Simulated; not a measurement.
**WH₂ClOF₃: molecular dynamics (part 1 of 4)**

WH₂ClOF₃, computed with RKS PBE0/def2-SVP.

It belongs to a series of runs on one base structure; here: dynamics from the start. Figures and captions count atoms from 1; the log counts them from 0 in places.

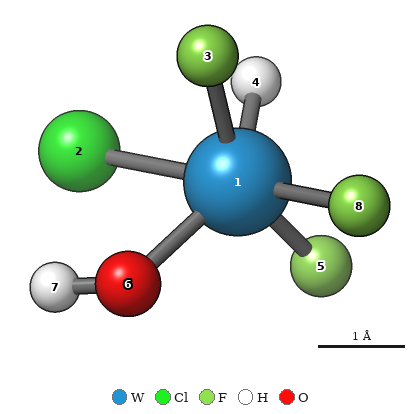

**Figure 1.** The starting structure (ball-and-stick view, seen at a tilt; atoms are numbered from 1 in the order of the input). Sticks mark near contacts. Bond lengths as drawn: Cl–W 2.42 Å, F–W 1.84 to 1.86 Å, H–O 0.98 Å, H–W 1.67 Å and O–W 1.84 Å.

**Input file**
```yaml
crystal:
  periodic: [false, false, false]
  atoms:
    - { symbol: W, position_ang: [0.028872, -0.106244, -0.175275] }
    - { symbol: Cl, position_ang: [0.098778, -0.172151, 2.243527] }
    - { symbol: F, position_ang: [1.80035, 0.355229, -0.366711] }
    - { symbol: H, position_ang: [-0.016101, 1.374234, 0.603681] }
    - { symbol: F, position_ang: [-1.784557, 0.194772, -0.268191] }
    - { symbol: O, position_ang: [0.120238, -1.901914, 0.237746] }
    - { symbol: H, position_ang: [0.158314, -2.180529, 1.175826] }
    - { symbol: F, position_ang: [-0.024294, -0.060498, -2.038304] }
basis:
  gaussian: { orbitals: def2-SVP }
hamiltonian:
  xc: pbe0
md:
  timestep: 1.0
  n_steps: 77
  ensemble: nvt_langevin
  temperature: 300.0
  initial_velocities: maxwell_boltzmann
  seed: 300498
  friction: 0.05
```

Launched with:
```bash
dft run input.yaml --threads 2 --pin off --max-ram 3072MiB --backend cpu --events-out ev --progress --plain --runs-dir out
```

**The program's output**
```
Engine: dft, x86_64-unknown-linux-gnu
Functional definition: PBE0
  parameter a = 0.25
  parameter kappa = 0.804
  parameter beta = 0.06672455060314922
  exchange = (1 - a)*pbe_x(kappa = kappa, mu = beta*pi^2/3) + a*exact_x
  correlation = pbe_c(beta = beta)
1193 factors; integrals over basis functions are off by at most 2.1e-4 eV
mean field evaluation 1: about -24546.4796 eV, gradient 7.6e1 eV
mean field evaluation 2: about -24446.2083 eV, gradient 2.4e2 eV
mean field evaluation 4: about -24556.7117 eV, gradient 1.8e1 eV
mean field evaluation 8: about -24557.2745 eV, gradient 4.4e-1 eV
mean field evaluation 16: about -24557.3761 eV, gradient 2.3e-4 eV
mean field -24557.37605421 eV, -902.4669244048 hartree, gradient 5.3e-5 eV, S^2 0.000000; 0 other end points of the search recorded, 0 dependent functions left out
the calculation of the forces begins
reference -24557.37610673 eV, -902.4669263351 hartree; 34, 34 occupied and 82, 82 virtual orbitals, 1193 factors
md step     0: t =     0.00 fs  T =   262.5 K  F+E_penalty+E_count = -24557.37605421 eV  E_kin = 0.271446 eV  (32 SCF iters)
these checks for a lower state are left out or cut short: starts, cluster_reference, orbital_swaps, neighbouring_geometries, increment
1193 factors; integrals over basis functions are off by at most 2.2e-4 eV
mean field -24557.37209470 eV, -902.4667788955 hartree, gradient 2.4e-5 eV, S^2 0.000000; 0 other end points of the search recorded, 0 dependent functions left out
[... from here on the field's lines of each further geometry are left out, up to the last ...]
md step     1: t =     1.00 fs  T =   212.0 K  F+E_penalty+E_count = -24557.37209470 eV  E_kin = 0.219188 eV  (37 SCF iters)
md step     2: t =     2.00 fs  T =   213.0 K  F+E_penalty+E_count = -24557.36307483 eV  E_kin = 0.220304 eV  (36 SCF iters)
md step     3: t =     3.00 fs  T =   165.6 K  F+E_penalty+E_count = -24557.35414891 eV  E_kin = 0.171216 eV  (36 SCF iters)
md step     4: t =     4.00 fs  T =   203.2 K  F+E_penalty+E_count = -24557.34982244 eV  E_kin = 0.210164 eV  (38 SCF iters)
md step     5: t =     5.00 fs  T =   163.1 K  F+E_penalty+E_count = -24557.34020987 eV  E_kin = 0.168646 eV  (37 SCF iters)
md step     6: t =     6.00 fs  T =   148.9 K  F+E_penalty+E_count = -24557.32597842 eV  E_kin = 0.153949 eV  (37 SCF iters)
md step     7: t =     7.00 fs  T =   202.0 K  F+E_penalty+E_count = -24557.31718364 eV  E_kin = 0.208926 eV  (37 SCF iters)
md step     8: t =     8.00 fs  T =   230.3 K  F+E_penalty+E_count = -24557.30029635 eV  E_kin = 0.238134 eV  (36 SCF iters)
md step     9: t =     9.00 fs  T =   249.0 K  F+E_penalty+E_count = -24557.26889328 eV  E_kin = 0.257501 eV  (36 SCF iters)
md step    10: t =    10.00 fs  T =   212.3 K  F+E_penalty+E_count = -24557.25153569 eV  E_kin = 0.219523 eV  (36 SCF iters)
md step    11: t =    11.00 fs  T =   243.3 K  F+E_penalty+E_count = -24557.26155728 eV  E_kin = 0.251580 eV  (36 SCF iters)
md step    12: t =    12.00 fs  T =   282.5 K  F+E_penalty+E_count = -24557.28278825 eV  E_kin = 0.292163 eV  (37 SCF iters)
md step    13: t =    13.00 fs  T =   270.4 K  F+E_penalty+E_count = -24557.28916271 eV  E_kin = 0.279637 eV  (36 SCF iters)
md step    14: t =    14.00 fs  T =   279.1 K  F+E_penalty+E_count = -24557.27033229 eV  E_kin = 0.288662 eV  (37 SCF iters)
md step    15: t =    15.00 fs  T =   306.1 K  F+E_penalty+E_count = -24557.25689785 eV  E_kin = 0.316557 eV  (37 SCF iters)
md step    16: t =    16.00 fs  T =   257.0 K  F+E_penalty+E_count = -24557.26867593 eV  E_kin = 0.265737 eV  (38 SCF iters)
md step    17: t =    17.00 fs  T =   235.2 K  F+E_penalty+E_count = -24557.27246575 eV  E_kin = 0.243174 eV  (33 SCF iters)
md step    18: t =    18.00 fs  T =   194.6 K  F+E_penalty+E_count = -24557.25113897 eV  E_kin = 0.201211 eV  (36 SCF iters)
md step    19: t =    19.00 fs  T =   190.2 K  F+E_penalty+E_count = -24557.23148885 eV  E_kin = 0.196655 eV  (37 SCF iters)
md step    20: t =    20.00 fs  T =   173.3 K  F+E_penalty+E_count = -24557.23706446 eV  E_kin = 0.179190 eV  (38 SCF iters)
md step    21: t =    21.00 fs  T =   223.5 K  F+E_penalty+E_count = -24557.25906579 eV  E_kin = 0.231067 eV  (37 SCF iters)
md step    22: t =    22.00 fs  T =   213.2 K  F+E_penalty+E_count = -24557.24955349 eV  E_kin = 0.220460 eV  (36 SCF iters)
md step    23: t =    23.00 fs  T =   193.0 K  F+E_penalty+E_count = -24557.19260121 eV  E_kin = 0.199596 eV  (36 SCF iters)
md step    24: t =    24.00 fs  T =   162.0 K  F+E_penalty+E_count = -24557.16999651 eV  E_kin = 0.167540 eV  (36 SCF iters)
md step    25: t =    25.00 fs  T =   189.7 K  F+E_penalty+E_count = -24557.20852280 eV  E_kin = 0.196165 eV  (36 SCF iters)
md step    26: t =    26.00 fs  T =   212.1 K  F+E_penalty+E_count = -24557.24783671 eV  E_kin = 0.219338 eV  (36 SCF iters)
md step    27: t =    27.00 fs  T =   230.6 K  F+E_penalty+E_count = -24557.24413717 eV  E_kin = 0.238494 eV  (36 SCF iters)
md step    28: t =    28.00 fs  T =   233.4 K  F+E_penalty+E_count = -24557.20877066 eV  E_kin = 0.241386 eV  (37 SCF iters)
md step    29: t =    29.00 fs  T =   230.7 K  F+E_penalty+E_count = -24557.17168500 eV  E_kin = 0.238593 eV  (37 SCF iters)
md step    30: t =    30.00 fs  T =   206.1 K  F+E_penalty+E_count = -24557.17669050 eV  E_kin = 0.213161 eV  (36 SCF iters)
md step    31: t =    31.00 fs  T =   264.0 K  F+E_penalty+E_count = -24557.22876145 eV  E_kin = 0.273014 eV  (37 SCF iters)
md step    32: t =    32.00 fs  T =   335.7 K  F+E_penalty+E_count = -24557.25375550 eV  E_kin = 0.347143 eV  (36 SCF iters)
md step    33: t =    33.00 fs  T =   258.7 K  F+E_penalty+E_count = -24557.17020117 eV  E_kin = 0.267486 eV  (36 SCF iters)
md step    34: t =    34.00 fs  T =   144.7 K  F+E_penalty+E_count = -24557.12104810 eV  E_kin = 0.149647 eV  (36 SCF iters)
md step    35: t =    35.00 fs  T =   229.8 K  F+E_penalty+E_count = -24557.19896996 eV  E_kin = 0.237606 eV  (37 SCF iters)
md step    36: t =    36.00 fs  T =   273.3 K  F+E_penalty+E_count = -24557.21897362 eV  E_kin = 0.282636 eV  (34 SCF iters)
md step    37: t =    37.00 fs  T =   174.0 K  F+E_penalty+E_count = -24557.13423074 eV  E_kin = 0.179885 eV  (37 SCF iters)
md step    38: t =    38.00 fs  T =   135.0 K  F+E_penalty+E_count = -24557.05022877 eV  E_kin = 0.139621 eV  (37 SCF iters)
md step    39: t =    39.00 fs  T =   110.0 K  F+E_penalty+E_count = -24557.03380956 eV  E_kin = 0.113755 eV  (37 SCF iters)
md step    40: t =    40.00 fs  T =   182.4 K  F+E_penalty+E_count = -24557.11103979 eV  E_kin = 0.188634 eV  (36 SCF iters)
md step    41: t =    41.00 fs  T =   343.4 K  F+E_penalty+E_count = -24557.21755547 eV  E_kin = 0.355143 eV  (37 SCF iters)
md step    42: t =    42.00 fs  T =   299.2 K  F+E_penalty+E_count = -24557.19428977 eV  E_kin = 0.309398 eV  (36 SCF iters)
md step    43: t =    43.00 fs  T =   172.8 K  F+E_penalty+E_count = -24557.06301099 eV  E_kin = 0.178658 eV  (37 SCF iters)
md step    44: t =    44.00 fs  T =   180.2 K  F+E_penalty+E_count = -24557.08576029 eV  E_kin = 0.186304 eV  (36 SCF iters)
md step    45: t =    45.00 fs  T =   400.3 K  F+E_penalty+E_count = -24557.21566160 eV  E_kin = 0.413946 eV  (37 SCF iters)
md step    46: t =    46.00 fs  T =   355.2 K  F+E_penalty+E_count = -24557.17576903 eV  E_kin = 0.367299 eV  (38 SCF iters)
md step    47: t =    47.00 fs  T =   282.9 K  F+E_penalty+E_count = -24557.07169565 eV  E_kin = 0.292525 eV  (36 SCF iters)
md step    48: t =    48.00 fs  T =   251.2 K  F+E_penalty+E_count = -24557.03037184 eV  E_kin = 0.259789 eV  (35 SCF iters)
md step    49: t =    49.00 fs  T =   287.7 K  F+E_penalty+E_count = -24557.08488073 eV  E_kin = 0.297464 eV  (36 SCF iters)
md step    50: t =    50.00 fs  T =   392.7 K  F+E_penalty+E_count = -24557.17312261 eV  E_kin = 0.406118 eV  (38 SCF iters)
md step    51: t =    51.00 fs  T =   344.1 K  F+E_penalty+E_count = -24557.15834797 eV  E_kin = 0.355801 eV  (37 SCF iters)
md step    52: t =    52.00 fs  T =   247.2 K  F+E_penalty+E_count = -24557.06152078 eV  E_kin = 0.255594 eV  (37 SCF iters)
md step    53: t =    53.00 fs  T =   265.2 K  F+E_penalty+E_count = -24557.07693835 eV  E_kin = 0.274265 eV  (37 SCF iters)
md step    54: t =    54.00 fs  T =   305.2 K  F+E_penalty+E_count = -24557.15210579 eV  E_kin = 0.315588 eV  (36 SCF iters)
md step    55: t =    55.00 fs  T =   290.4 K  F+E_penalty+E_count = -24557.15174369 eV  E_kin = 0.300253 eV  (35 SCF iters)
md step    56: t =    56.00 fs  T =   247.1 K  F+E_penalty+E_count = -24557.08577166 eV  E_kin = 0.255497 eV  (37 SCF iters)
md step    57: t =    57.00 fs  T =   228.3 K  F+E_penalty+E_count = -24557.03363190 eV  E_kin = 0.236063 eV  (38 SCF iters)
md step    58: t =    58.00 fs  T =   238.9 K  F+E_penalty+E_count = -24557.04982325 eV  E_kin = 0.247007 eV  (38 SCF iters)
md step    59: t =    59.00 fs  T =   294.7 K  F+E_penalty+E_count = -24557.11450354 eV  E_kin = 0.304775 eV  (37 SCF iters)
md step    60: t =    60.00 fs  T =   386.4 K  F+E_penalty+E_count = -24557.15460986 eV  E_kin = 0.399583 eV  (38 SCF iters)
md step    61: t =    61.00 fs  T =   323.7 K  F+E_penalty+E_count = -24557.11067473 eV  E_kin = 0.334681 eV  (38 SCF iters)
md step    62: t =    62.00 fs  T =   293.3 K  F+E_penalty+E_count = -24557.04105801 eV  E_kin = 0.303272 eV  (37 SCF iters)
md step    63: t =    63.00 fs  T =   279.6 K  F+E_penalty+E_count = -24557.06202779 eV  E_kin = 0.289116 eV  (39 SCF iters)
md step    64: t =    64.00 fs  T =   360.4 K  F+E_penalty+E_count = -24557.13925906 eV  E_kin = 0.372707 eV  (37 SCF iters)
md step    65: t =    65.00 fs  T =   386.5 K  F+E_penalty+E_count = -24557.16008873 eV  E_kin = 0.399653 eV  (38 SCF iters)
md step    66: t =    66.00 fs  T =   341.2 K  F+E_penalty+E_count = -24557.13539941 eV  E_kin = 0.352869 eV  (38 SCF iters)
md step    67: t =    67.00 fs  T =   324.6 K  F+E_penalty+E_count = -24557.12790612 eV  E_kin = 0.335709 eV  (37 SCF iters)
md step    68: t =    68.00 fs  T =   334.5 K  F+E_penalty+E_count = -24557.15203161 eV  E_kin = 0.345944 eV  (37 SCF iters)
md step    69: t =    69.00 fs  T =   353.6 K  F+E_penalty+E_count = -24557.17960076 eV  E_kin = 0.365683 eV  (37 SCF iters)
md step    70: t =    70.00 fs  T =   297.3 K  F+E_penalty+E_count = -24557.16708045 eV  E_kin = 0.307399 eV  (36 SCF iters)
md step    71: t =    71.00 fs  T =   243.5 K  F+E_penalty+E_count = -24557.13311748 eV  E_kin = 0.251764 eV  (36 SCF iters)
md step    72: t =    72.00 fs  T =   204.4 K  F+E_penalty+E_count = -24557.14786603 eV  E_kin = 0.211394 eV  (38 SCF iters)
md step    73: t =    73.00 fs  T =   238.3 K  F+E_penalty+E_count = -24557.17300729 eV  E_kin = 0.246465 eV  (37 SCF iters)
md step    74: t =    74.00 fs  T =   251.9 K  F+E_penalty+E_count = -24557.14069787 eV  E_kin = 0.260497 eV  (34 SCF iters)
md step    75: t =    75.00 fs  T =   210.4 K  F+E_penalty+E_count = -24557.08817795 eV  E_kin = 0.217569 eV  (38 SCF iters)
md step    76: t =    76.00 fs  T =   192.8 K  F+E_penalty+E_count = -24557.07360081 eV  E_kin = 0.199369 eV  (37 SCF iters)
the calculation of the forces begins
reference -24557.09018900 eV, -902.4564190523 hartree; 34, 34 occupied and 82, 82 virtual orbitals, 1193 factors
1193 factors; integrals over basis functions are off by at most 2.1e-4 eV
mean field -24557.09013730 eV, -902.4564171523 hartree, gradient 2.2e-5 eV, S^2 0.000000; 1 other end points of the search recorded, 0 dependent functions left out
the calculation of the forces begins
reference -24557.09018900 eV, -902.4564190523 hartree; 34, 34 occupied and 82, 82 virtual orbitals, 1193 factors
md step    77: t =    77.00 fs  T =   213.3 K  F+E_penalty+E_count = -24557.09013730 eV  E_kin = 0.220533 eV  (34 SCF iters)
```

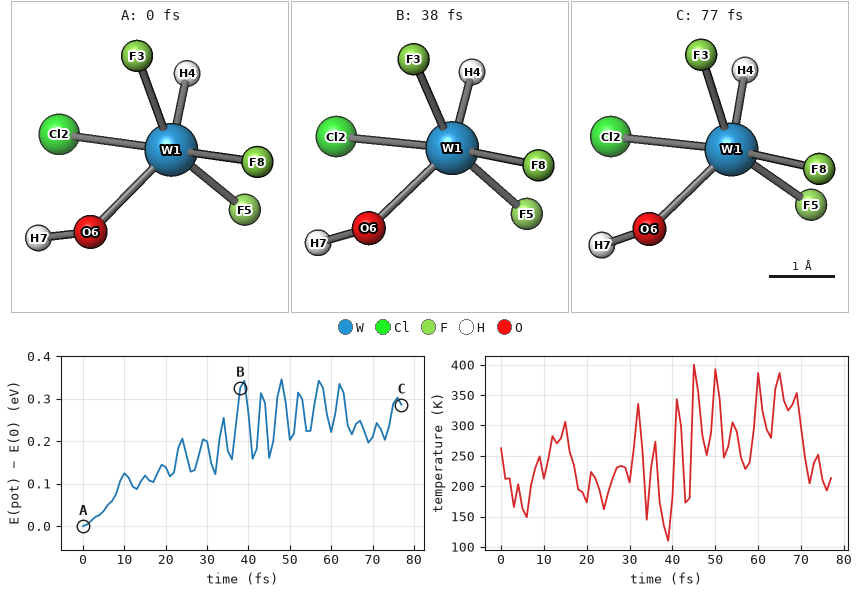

**Figure 2.** Frames of the molecular dynamics (ball-and-stick, seen at a tilt) above the curves, on which the letters mark them. The trajectory kept here has 78 frames over 77 fs. The temperature starts at 262 K, ranges from 110 to 400 K and averages 281 K over the second half. The potential energy ends 0.286 eV above its first value. After an unweighted best fit of the last frame on the first, the root-mean-square displacement is 0.10 Å.

```
Total energy: -24557.09018900 eV, -902.4564190523 hartree
Atom 0 at     0.008072    -0.125186    -0.195882 Å, force     0.282063     0.981604     0.655193 eV/Å
Atom 1 at     0.197782    -0.182120     2.375329 Å, force    -0.269801     0.139357    -1.385535 eV/Å
Atom 2 at     1.721540     0.420068    -0.518244 Å, force     0.223126    -0.026084    -0.163219 eV/Å
Atom 3 at    -0.009645     1.412070     0.601254 Å, force    -0.106814    -0.802890    -0.291719 eV/Å
Atom 4 at    -1.781959     0.202171    -0.320468 Å, force    -0.608663     0.013681     0.556729 eV/Å
Atom 5 at     0.195152    -1.878919     0.284336 Å, force    -0.573117    -0.835303     0.767488 eV/Å
Atom 6 at     0.100351    -2.183568     1.236598 Å, force     0.416824     0.548457    -0.887333 eV/Å
Atom 7 at    -0.225327    -0.204487    -2.071811 Å, force     0.636381    -0.018822     0.748396 eV/Å
Dipole moment:    -0.006259    -0.244447    -0.009234 e Å
```

**Trajectory as extended XYZ (Å, eV, eV/Å), 78 frames, from step=0 to step=77**
```
8
Properties=species:S:1:pos:R:3:forces:R:3 step=0 time_fs=0.0 energy=-24557.37605 temperature=262.5
W     0.0289   -0.1062   -0.1753   -0.0005   0.0098   0.0105
Cl    0.0988   -0.1722    2.2435   -0.0001  -0.0018   0.0016
F     1.8004    0.3552   -0.3667    0.0034  -0.0003  -0.0001
H    -0.0161    1.3742    0.6037    0.0001  -0.0050  -0.0062
F    -1.7846    0.1948   -0.2682   -0.0031  -0.0004   0.0002
O     0.1202   -1.9019    0.2377    0.0003  -0.0064  -0.0021
H     0.1583   -2.1805    1.1758   -0.0001   0.0049  -0.0015
F    -0.0243   -0.0605   -2.0383   -0.0001  -0.0009  -0.0024
8
Properties=species:S:1:pos:R:3:forces:R:3 step=1 time_fs=1.0 energy=-24557.37209 temperature=212.0
W     0.0289   -0.1056   -0.1743   -0.0224   0.3087  -0.1592
Cl    0.0976   -0.1750    2.2387   -0.0083   0.0375   0.0709
F     1.8038    0.3493   -0.3659   -0.0362  -0.0299  -0.0130
H     0.0036    1.3901    0.5948   -0.0535  -0.1318  -0.0216
F    -1.7886    0.1908   -0.2680    0.1123   0.0053   0.0199
O     0.1222   -1.8951    0.2378   -0.0004  -0.2759   0.3578
H     0.1552   -2.1730    1.1845    0.0048   0.0858  -0.3246
F    -0.0251   -0.0600   -2.0395    0.0036   0.0002   0.0699
8
Properties=species:S:1:pos:R:3:forces:R:3 step=2 time_fs=2.0 energy=-24557.36308 temperature=213.0
W     0.0292   -0.1053   -0.1736   -0.0130   0.5859  -0.2874
Cl    0.0974   -0.1782    2.2346   -0.0184   0.0726   0.1404
F     1.8065    0.3432   -0.3653   -0.0526  -0.0497  -0.0300
H     0.0226    1.4028    0.5917   -0.1057  -0.2577  -0.0601
F    -1.7908    0.1863   -0.2691    0.1707   0.0177   0.0423
O     0.1252   -1.8888    0.2391   -0.0128  -0.4996   0.5640
H     0.1529   -2.1660    1.1914    0.0180   0.1322  -0.5160
F    -0.0268   -0.0576   -2.0412    0.0138  -0.0014   0.1468
8
Properties=species:S:1:pos:R:3:forces:R:3 step=3 time_fs=3.0 energy=-24557.35415 temperature=165.6
W     0.0296   -0.1050   -0.1732    0.0334   0.7971  -0.3892
Cl    0.0975   -0.1818    2.2314   -0.0284   0.1007   0.1983
F     1.8084    0.3379   -0.3655   -0.0415  -0.0619  -0.0514
H     0.0426    1.4090    0.5913   -0.1604  -0.3195  -0.0823
F    -1.7905    0.1824   -0.2713    0.1581   0.0426   0.0678
O     0.1286   -1.8826    0.2391   -0.0203  -0.7008   0.6067
H     0.1546   -2.1634    1.1915    0.0292   0.1441  -0.5486
F    -0.0297   -0.0547   -2.0428    0.0299  -0.0023   0.1987
```

Timing: a run of the PBE0/def2-SVP dynamics calculation behind this (8 atoms in its input) took 9 min on 2 threads of Intel Xeon Platinum 8259CL (Skylake/Cascade Lake), with a peak memory of 0.32 GiB. The host was shared, so the time is rough. The program was a development build.
